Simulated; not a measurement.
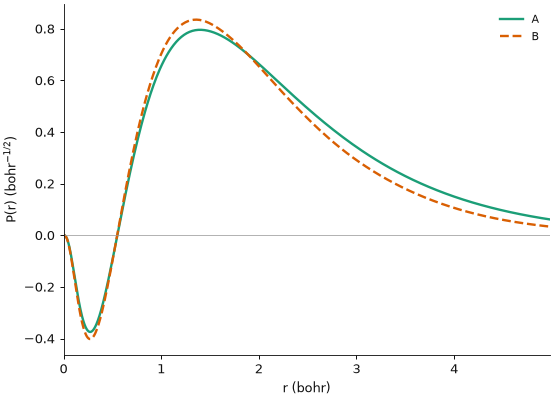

Two charge states of niobium were computed: Nb²⁺ in [Kr] 4d2 5s1; Nb³⁺ in [Kr] 4d1 5s1. All numbers are computed, not measured: scalar-relativistic Kohn-Sham, SCAN, spin-unpolarised, spherical densities, finite nucleus (the in-house radial solver).

The plot shows P(r) = r R(r) of the 4d orbital in both runs (large components where relativistic).

Assign A and B.

A is Nb²⁺ in [Kr] 4d2 5s1 (⟨r⟩ = 1.78 bohr, eigenvalue −21.6 eV); B is Nb³⁺ in [Kr] 4d1 5s1 (⟨r⟩ = 1.66 bohr, eigenvalue −33.5 eV). Fewer electrons screen less, so the orbital shrinks.

Run times: of two timed runs behind this, the shorter needed 0.12 s of wall time and the longer 0.19 s, on one thread (processor not recorded).
